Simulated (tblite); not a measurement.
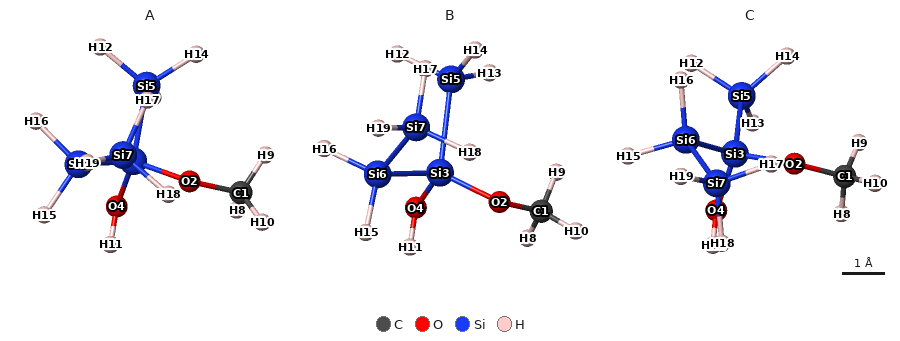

3 geometries from one relaxation of CH$_{12}$O$_{2}$Si$_{4}$, in shuffled order. A ball-and-stick model, seen from a free direction.

All numbers below come from GFN2-xTB geometry optimisation, gas phase in tblite 0.8.0. 

Order the frames from highest to lowest energy.

B, A, C. They are steps 0, 171, 279, at +9.93 kcal/mol, +0.47 kcal/mol relative to the last. Over 279 geometry steps the energy falls by 9.93 kcal/mol. H17 moves most after the best rigid fit: 2.81 Å. Largest moves by element: H 2.81 Å, Si 1.41 Å, C 1.05 Å, O 0.97 Å. Among the contacts that change: Si6–H16 1.507 → 1.475 Å, O2–Si3 1.678 → 1.650 Å, Si3–Si5 2.341 → 2.317 Å, Si6–Si7 2.297 → 2.320 Å. Bond angles that change, for instance: Si5–Si3–Si6 105.2° → 128.0°, O2–Si3–Si6 110.0° → 94.9°, O4–Si3–Si5 111.2° → 98.5°. Among other motions, groups turn about Si3–Si6 by about 90°, Si3–Si5 by about 30°.

Cost: the GFN2-xTB geometry optimisation behind this (19 atoms in its input) needed 2.5 s of wall time on one thread of Intel Xeon 6975P-C, with a peak memory of 0.19 GiB. The host was shared with other jobs.
